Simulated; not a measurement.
La$_{3}$Ti: single-point calculation

The run: single-point calculation of La$_{3}$Ti (Pm-3n, 8 atoms in the cell). Method and program: DFT, PBE, plane waves, PAW, Ueff = 1 eV on Ti d, spin-polarised.

The structure was made by a generator, so it may or may not be a known phase. Figures and captions count atoms from 1; the log counts them from 0 in places.

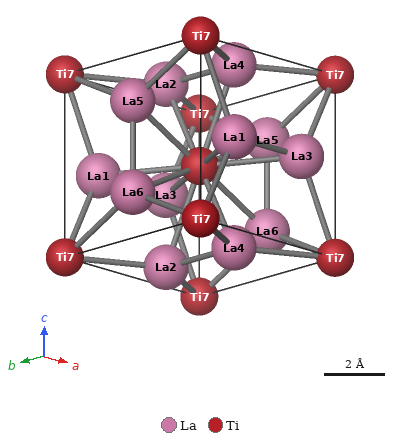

The input geometry (ball-and-stick view of the cell of the calculation, seen at an oblique angle; atoms are numbered from 1 in the order of the input). An atom can appear more than once, as a periodic image.

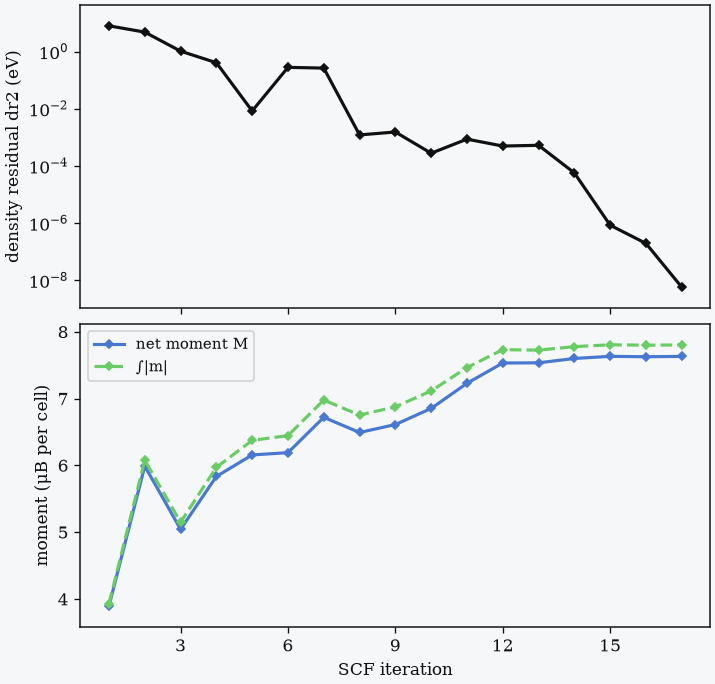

Convergence of the self-consistent field: density residual dr2 and magnetic moment against the SCF iteration. The residual falls unevenly and jumps up by a factor of two or more 2 times on the way down. The net moment goes from 3.9 to 7.6 μB per cell.

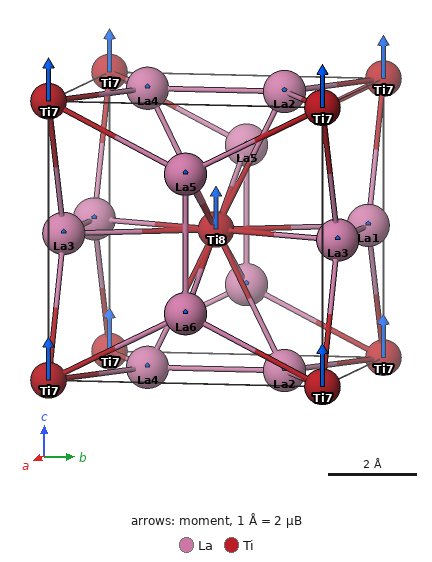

Magnetic moments of the sites as blue arrows (ball-and-stick view of the cell of the calculation, seen slightly off an axis; atoms are numbered from 1 in the order of the input); small moments hardly show. The run is collinear, so the axis drawn is arbitrary. Site moments: Ti7, Ti8 (2.01 μB); all 6 La atoms (0.22 μB). They are counted near the atoms and needn't add up to the moment of the cell.

The input that produced these results follows, with the program's output.

## The input
```yaml
crystal:
  lattice:
    - [6.3821407074, 0.0, 0.0]
    - [0.0, 6.3821407074, 0.0]
    - [0.0, 0.0, 6.3821407074]
  atoms:
    - { symbol: La, position: [0.25, 0.0, 0.5], spin: 0.17 }
    - { symbol: La, position: [0.5, 0.75, 0.0], spin: 0.17 }
    - { symbol: La, position: [0.75, 0.0, 0.5], spin: 0.17 }
    - { symbol: La, position: [0.5, 0.25, 0.0], spin: 0.17 }
    - { symbol: La, position: [0.0, 0.5, 0.75], spin: 0.17 }
    - { symbol: La, position: [0.0, 0.5, 0.25], spin: 0.17 }
    - { symbol: Ti, position: [0.0, 0.0, 0.0], spin: 2.07 }
    - { symbol: Ti, position: [0.5, 0.5, 0.5], spin: 2.07 }
basis:
  ecutwfc: 420
kpoints:
  mp_grid: { grid: [9, 9, 9] }
hamiltonian:
  xc: pbe
  hubbard: { sites: [{ species: Ti, l: d, u_eff: 1.0 }], double_counting: amf }
scf:
  occupations: { method: gaussian, width: 0.1 }
output:
  forces: true
  eigenvalues: true
  stress: true
magnetization:
  spin_polarized: true
```

Launched with:
```bash
dft run input.yaml --threads 1 --pin off --max-ram 2560MiB --backend cpu --events-out ev --progress --plain --runs-dir out
```

## The program's output
```
La: projections on atomic orbitals take those of the free atom [Kr 4d10] 4f0 5s2 5p6 5d1 6s2, of charge +0.00 (hamiltonian.pseudopotentials.projection_atoms); the dataset's partial waves leave at most 1.9e-5 of an orbital's norm unspanned inside its sphere
Ti: projections on atomic orbitals take those of the free atom [Ne] 3s2 3p6 3d2 4s2, of charge +0.00 (hamiltonian.pseudopotentials.projection_atoms); the dataset's partial waves leave at most 4.1e-7 of an orbital's norm unspanned inside its sphere
Engine: dft, x86_64-unknown-linux-gnu
Pseudopotentials: kind: paw
Pseudopotential: La, paw, valence charge 11, recommended cutoff 420 eV (normal), La.paw
Pseudopotential: Ti, paw, valence charge 12, recommended cutoff 420 eV (normal), Ti.paw
Functional definition: PBE
  parameter kappa = 0.804
  parameter beta = 0.06672455060314922
  exchange = pbe_x(kappa = kappa, mu = beta*pi^2/3)
  correlation = pbe_c(beta = beta)
Crystal: 8 atoms, lattice volume = 259.956 Å³
Basis set: ecut = 420 eV, 5041 PW (Γ), exchange–correlation on 90×90×90 points (8 copies of the dense FFT grid, shifted against one another)
Bands: 58, of which v1, the nominal top of the filled ones, is band 45 counted from 1 (44 counted from 0)
Symmetry: 48 space group operations
Space group: Pm-3n (ITA 223), of the structure as read, at distance tolerance 6.4e-5 Å
Magnetic group: BNS 223.104 (UNI 1606), of the structure as read, at distance tolerance 6.4e-5 Å
k-points: 35 of 729
Non-local potential: La, projectors of the file, l = 0: 3, l = 1: 2, l = 2: 2, l = 3: 3
Non-local potential: Ti, projectors of the file, l = 0: 3, l = 1: 2, l = 2: 3, l = 3: 1
PAW form: soft (Blöchl's): semilocal exchange-correlation on the pseudo side does not see the compensation charge
PAW one-centre angular grid: La, 590 points (default); XC on 64 Gauss nodes
PAW one-centre angular grid: Ti, 590 points (default); XC on 64 Gauss nodes
Initial density: superposition of atomic densities (chi_scale 0.1, normalization cell)
Starting moments: Σ|m| = 5.16 μB on 8 of 8 sites
Initial wavefunctions: pseudopotential atomic-orbital guess
Functional: x = pbe(κ = 0.804, μ = 0.2195149727645171), c = pbe(β = 0.06672455060314922)
SCF iter   1: F=—  HF=-42497.345312 eV  |F-HF|=—  |Δ(HF+E_count)|=         —  Δρ=4.63e-2 (↑4.63e-2 ↓1.94e-2)  dr2=7.91e0  dr2_m=2.08e0  M=3.893 μB ∫|m|=3.928 μB  β_m=0.30  ethr=3.10e-3  ⟨swp⟩=6.7  Hψ=19982  notcnv=0
preconditioner: auto → Kerker (q_TF=auto, 2.286 Å⁻¹)  [metal: Δε(μ)=0.001 eV  Ē_g=10.595 eV  σ=0.100 eV  W_gap=0.01  n_scr=56 (ndim 8)  ℏωp=18.1 eV  f_vac=0.000  D(μ)=17.69/eV (n_scr^D=178)]
spin=Collinear: Kerker preconditioning applied to the charge; magnetization (m = ρ↑ − ρ↓) channel mixes plain (no charge-response kernel on spin).
SCF iter   2: F=—  HF=-42497.122915 eV  |F-HF|=—  |Δ(HF+E_count)|=   2.22e-1  Δρ=1.83e-2 (↑1.83e-2 ↓1.69e-2)  dr2=4.77e0  dr2_m=1.18e-1  M=5.989 μB ∫|m|=6.077 μB  β_m=0.30  ethr=3.10e-3  ⟨swp⟩=3.3  Hψ=6821  notcnv=0  defer=190
SCF iter   3: F=—  HF=-42496.969906 eV  |F-HF|=—  |Δ(HF+E_count)|=   1.53e-1  Δρ=1.79e-2 (↑1.79e-2 ↓1.14e-2)  dr2=1.03e0  dr2_m=3.86e-1  M=5.043 μB ∫|m|=5.148 μB  β_m=0.30  ethr=3.10e-3  ⟨swp⟩=3.5  Hψ=6063  notcnv=0  defer=188
SCF iter   4: F=—  HF=-42496.826803 eV  |F-HF|=—  |Δ(HF+E_count)|=   1.43e-1  Δρ=7.42e-3 (↑4.97e-3 ↓7.42e-3)  dr2=4.06e-1  dr2_m=5.02e-2  M=5.834 μB ∫|m|=5.970 μB  β_m=1.00  ethr=1.15e-3  ⟨swp⟩=3.8  Hψ=8089  notcnv=0  defer=200
SCF iter   5: F=—  HF=-42496.923080 eV  |F-HF|=—  |Δ(HF+E_count)|=   9.63e-2  Δρ=2.32e-3 (↑2.32e-3 ↓1.88e-3)  dr2=8.33e-3  dr2_m=8.49e-3  M=6.156 μB ∫|m|=6.374 μB  β_m=1.00  ethr=4.51e-4  ⟨swp⟩=3.3  Hψ=6014  notcnv=0  defer=194
SCF iter   6: F=—  HF=-42496.961379 eV  |F-HF|=—  |Δ(HF+E_count)|=   3.83e-2  Δρ=6.09e-3 (↑6.09e-3 ↓1.25e-3)  dr2=2.79e-1  dr2_m=1.55e-2  M=6.190 μB ∫|m|=6.445 μB  β_m=0.30  ethr=9.25e-6  ⟨swp⟩=3.0  Hψ=8797  notcnv=0  defer=198
Mixer restart at iter 6: flushing history
spin-set hold released at iteration 6 (site moments contracting): the magnetisation degrees of freedom join the quasi-Newton model from the next iteration; the mixer history was flushed
SCF iter   7: F=—  HF=-42496.964137 eV  |F-HF|=—  |Δ(HF+E_count)|=   2.76e-3  Δρ=6.71e-3 (↑6.71e-3 ↓1.23e-3)  dr2=2.63e-1  dr2_m=2.80e-2  M=6.719 μB ∫|m|=6.978 μB  β_m=0.23  ethr=9.25e-6  ⟨swp⟩=3.2  Hψ=9118  notcnv=0  defer=195
SCF iter   8: F=—  HF=-42496.952264 eV  |F-HF|=—  |Δ(HF+E_count)|=   1.19e-2  Δρ=7.61e-4 (↑7.36e-4 ↓7.61e-4)  dr2=1.21e-3  dr2_m=1.07e-3  M=6.492 μB ∫|m|=6.753 μB  β_m=0.22  ethr=9.25e-6  ⟨swp⟩=2.9  Hψ=8479  notcnv=0  defer=215
SCF iter   9: F=—  HF=-42496.956301 eV  |F-HF|=—  |Δ(HF+E_count)|=   4.04e-3  Δρ=9.15e-4 (↑9.15e-4 ↓6.13e-4)  dr2=1.53e-3  dr2_m=1.22e-3  M=6.611 μB ∫|m|=6.876 μB  β_m=0.56  ethr=1.34e-6  ⟨swp⟩=2.5  Hψ=6312  notcnv=0  defer=213
SCF iter  10: F=—  HF=-42496.962899 eV  |F-HF|=—  |Δ(HF+E_count)|=   6.60e-3  Δρ=4.92e-4 (↑4.92e-4 ↓3.32e-4)  dr2=2.77e-4  dr2_m=2.92e-4  M=6.852 μB ∫|m|=7.114 μB  β_m=0.54  ethr=1.34e-6  ⟨swp⟩=2.9  Hψ=7433  notcnv=0  defer=213
SCF iter  11: F=—  HF=-42496.967790 eV  |F-HF|=—  |Δ(HF+E_count)|=   4.89e-3  Δρ=4.27e-4 (↑4.27e-4 ↓2.29e-4)  dr2=8.61e-4  dr2_m=1.66e-4  M=7.228 μB ∫|m|=7.464 μB  β_m=0.87  ethr=3.08e-7  ⟨swp⟩=3.3  Hψ=8268  notcnv=0  defer=213
SCF iter  12: F=—  HF=-42496.970109 eV  |F-HF|=—  |Δ(HF+E_count)|=   2.32e-3  Δρ=3.62e-4 (↑3.62e-4 ↓1.24e-4)  dr2=4.94e-4  dr2_m=1.23e-4  M=7.532 μB ∫|m|=7.732 μB  β_m=0.93  ethr=3.08e-7  ⟨swp⟩=3.4  Hψ=8358  notcnv=0  defer=211
SCF iter  13: F=—  HF=-42496.970368 eV  |F-HF|=—  |Δ(HF+E_count)|=   2.60e-4  Δρ=3.14e-4 (↑3.14e-4 ↓6.19e-5)  dr2=5.24e-4  dr2_m=6.55e-5  M=7.535 μB ∫|m|=7.725 μB  β_m=0.97  ethr=3.08e-7  ⟨swp⟩=2.1  Hψ=6172  notcnv=0  defer=208
SCF iter  14: F=—  HF=-42496.970536 eV  |F-HF|=—  |Δ(HF+E_count)|=   1.67e-4  Δρ=9.89e-5 (↑9.89e-5 ↓1.80e-5)  dr2=5.68e-5  dr2_m=5.77e-6  M=7.600 μB ∫|m|=7.777 μB  β_m=0.74  ethr=3.08e-7  ⟨swp⟩=2.6  Hψ=7290  notcnv=0  defer=208
SCF iter  15: F=—  HF=-42496.970477 eV  |F-HF|=—  |Δ(HF+E_count)|=   5.82e-5  Δρ=1.21e-5 (↑1.21e-5 ↓4.63e-6)  dr2=8.42e-7  dr2_m=1.07e-7  M=7.632 μB ∫|m|=7.805 μB  β_m=0.87  ethr=6.31e-8  ⟨swp⟩=2.2  Hψ=6982  notcnv=0  defer=215
SCF iter  16: F=—  HF=-42496.970477 eV  |F-HF|=—  |Δ(HF+E_count)|=   2.73e-7  Δρ=8.04e-6 (↑8.04e-6 ↓3.98e-6)  dr2=1.94e-7  dr2_m=6.69e-8  M=7.626 μB ∫|m|=7.799 μB  β_m=0.94  ethr=9.36e-10  ⟨swp⟩=2.9  Hψ=7616  notcnv=0  defer=215
SCF iter  17: F=-42496.970478 eV  HF=-42496.970478 eV  |F-HF|=1.86e-9  |Δ(HF+E_count)|=   5.90e-7  Δρ=1.16e-6 (↑1.16e-6 ↓7.10e-7)  dr2=5.73e-9  dr2_m=1.32e-9  M=7.631 μB ∫|m|=7.803 μB  ethr=1.11e-10  ⟨swp⟩=16.2  Hψ=24079  notcnv=0
SCF 1 converged in 17 iterations: F = -42496.970478 eV  dr2 = 5.73e-9
  greatest PAW one-centre occupation: 0.999 electrons in one spin orbital (limit 2), on the Ti atom at site 7 (counted from 0), in its partial waves of l = 0
SCF converged after 17 iterations
Magnetization: 7.6307 μB (48.8153 up, 41.1847 down)
Absolute magnetization: 7.8032 μB (∫|ρ↑−ρ↓|, with the PAW one-centre terms)
Spin contamination: 0.2507 ħ² per cell (⟨S²⟩ above its minimum at these occupations)
Per-site moments (μB) at R_I (Å): [(0.22213550457911313, 1.3163165209012497), (0.22213550457911313, 1.3163165209012497), (0.2221355045791129, 1.3163165209012497), (0.22213550457911338, 1.3163165209012497), (0.22213550457911366, 1.3163165209012497), (0.22213550457911369, 1.3163165209012497), (2.012578615600638, 1.4716866103206088), (2.0125786156006376, 1.471686610320609)]
Free energy (F): -42496.970478 eV
Harris-Foulkes:  -42496.970478 eV  (|F-HF|=1.86e-9)
Internal energy: -42496.883876 eV  (E = F + TS)
E sigma→0 (E₀):  -42496.927177 eV
Entropy (-TS):   -0.086602 eV (-10.825 meV/atom)
Fermi energy:    11.087786 eV
--- Per-component energies (eV) ---
  E_band       = -621.334154
  E_kinetic    = 1704.583350
  E_local      = -4095.879358  (includes V_loc(G=0)·N_el)
  E_nonlocal   = 591.269888
  E_hartree    = 1514.532951
  E_xc         = -1029.824852
  E_vxc        = -1127.997445  (∫ρ·V_xc dr)
  E_hubbard    = -0.045860  (on-site DFT+U / exact-exchange correction)
  E_vhub       = -0.091715  (the Hubbard potential's part of the band-sum identity)
  E_paw        = -34593.459603  (= ΣΔE_a)
  E_vpaw       = -722.289733  (= ΣTr[D̂ρ^β])
  E_aug_tail   = 0.000226  (compensation charges beyond the density's cutoff)
  E_ewald      = -6588.060618
  E_smearing   = -0.086602  (= −TS)
  E_closure    = 0.000000  (closes the sum)
  Σ components = -42496.970478   (vs F -42496.970478, Δ=0.00e0)
DFT+U double counting: amf (around mean field; hamiltonian.hubbard.double_counting)
--- Forces (eV/Å), atoms counted from 1 ---
  atom   1  La     0.00000000     0.00000000     0.00000000
  atom   2  La     0.00000000    -0.00000000     0.00000000
  atom   3  La    -0.00000000    -0.00000000     0.00000000
  atom   4  La    -0.00000000     0.00000000    -0.00000000
  atom   5  La    -0.00000000     0.00000000    -0.00000000
  atom   6  La    -0.00000000    -0.00000000     0.00000000
  atom   7  Ti     0.00000000    -0.00000000     0.00000000
  atom   8  Ti     0.00000000    -0.00000000     0.00000000
  max |Σ_I F_I| component: 5.78e-19 eV/Å
--- Stress (GPa, compression-positive) ---
        0.064722       0.000000       0.000000
       -0.000000       0.064722       0.000000
        0.000000       0.000000       0.064722
  P = ⅓ Tr σ = 0.0647 GPa (0.647 kbar)
--- Band table (eV; the first three rows and the last of 70) ---
  k-point 0 ↑: bands = ["-46.2903", "-46.2903", "-22.5656", "-22.5656", "-22.5656", "-22.5647", "-22.5647", "-22.5647", "-21.6477", "-21.5274", "-21.5274", "-21.2099", "-21.2099", "-21.2099", "-6.6048", "-6.6048", "-6.3736", "-5.6288", "-5.6288", "-5.6288", "-5.0436", "-5.0436", "-5.0436", "-4.9766", "-4.9766", "-4.9766", "-4.8366", "-4.8366", "-4.8366", "-4.0336", "-4.0336", "-4.0336", "7.1138", "8.6476", "9.6339", "9.6339", "9.6339", "9.7037", "9.7037", "10.3359", "10.3359", "10.3359", "10.5218", "10.5218", "10.5218", "10.5517", "11.0694", "11.1354", "11.1354", "11.1354", "11.2919", "11.2919", "11.7900", "11.7900", "11.7900", "11.8628", "11.8628", "12.4037"]
  k-point 1 ↑: bands = ["-46.2903", "-46.2903", "-22.5657", "-22.5655", "-22.5655", "-22.5649", "-22.5647", "-22.5647", "-21.6419", "-21.5300", "-21.5205", "-21.2210", "-21.2100", "-21.2100", "-6.6022", "-6.5698", "-6.3538", "-5.6273", "-5.6273", "-5.6061", "-5.0716", "-5.0716", "-5.0375", "-4.9959", "-4.9426", "-4.9426", "-4.8437", "-4.8437", "-4.8431", "-4.1258", "-4.0340", "-4.0340", "7.1904", "8.5674", "9.6461", "9.6636", "9.6636", "9.7370", "9.8562", "10.2176", "10.3262", "10.3262", "10.5231", "10.5391", "10.5391", "10.6437", "10.9096", "11.0818", "11.0818", "11.1509", "11.3169", "11.3438", "11.7777", "11.8363", "11.8363", "11.8581", "11.8916", "12.3691"]
  k-point 2 ↑: bands = ["-46.2903", "-46.2903", "-22.5662", "-22.5656", "-22.5654", "-22.5654", "-22.5647", "-22.5647", "-21.6263", "-21.5375", "-21.4990", "-21.2527", "-21.2101", "-21.2101", "-6.5946", "-6.5258", "-6.2345", "-5.6239", "-5.6239", "-5.5433", "-5.1060", "-5.1060", "-5.0513", "-5.0200", "-4.8941", "-4.8941", "-4.8615", "-4.8604", "-4.8604", "-4.3824", "-4.0348", "-4.0348", "7.4076", "8.4340", "9.5982", "9.6156", "9.7370", "9.7370", "10.2205", "10.2692", "10.3326", "10.3326", "10.5201", "10.5201", "10.5277", "10.7679", "10.8019", "10.8567", "11.0340", "11.0340", "11.3175", "11.6249", "11.7503", "11.8327", "11.9094", "11.9094", "12.0094", "12.2915"]
  k-point 34 ↓: bands = ["-44.8156", "-44.8156", "-21.3280", "-21.3150", "-21.3150", "-21.2603", "-21.2603", "-21.2501", "-21.0767", "-21.0761", "-21.0761", "-21.0739", "-21.0737", "-21.0737", "-5.5301", "-5.5301", "-5.5166", "-5.3578", "-5.3538", "-5.2077", "-5.2077", "-5.1721", "-4.9326", "-4.8994", "-4.8994", "-4.8372", "-4.8372", "-4.8076", "-4.7669", "-4.7669", "-4.7634", "-4.7634", "10.0912", "10.0925", "10.3222", "10.3222", "10.3742", "10.6121", "10.6121", "10.6150", "11.0130", "11.0130", "11.1237", "11.1930", "11.1930", "11.2777", "11.3468", "11.3468", "11.3502", "11.3502", "12.4060", "12.4061", "12.5315", "12.5759", "12.7224", "12.7224", "12.8176", "12.8176"]
Occupation matrices written to [file]
```

## Key numbers

| quantity | value |
| --- | --- |
| outcome | converged |
| space group (tolerance 0.01 Å) | Pm-3n (223) |
| electrons treated | 90 |
| free energy | −42496.9705 eV |
| Fermi energy | 11.088 eV |
| gap on the k-point mesh | none (metallic) |
| net moment of the cell | 7.63 μB |
| integrated absolute moment | 7.80 μB |
| pressure | 0.06 GPa |
| largest force (length of the vector) | under 0.001 eV/Å |
| hardware | 1 thread of Intel Xeon @ 2.50GHz (Skylake/Cascade Lake), 189 GiB of memory available, shared host |
| wall time | 5.6 min |
| peak memory | 1.6 GiB |

## Remarks

Settings chosen away from the usual ones: kpoints.mp_grid.grid set to [9, 9, 9] (from [6, 6, 6]); hamiltonian.hubbard set to {"sites": [{"species": "Ti", "l": "d", "u_eff": 1.0}], "double_counting": "amf"}.
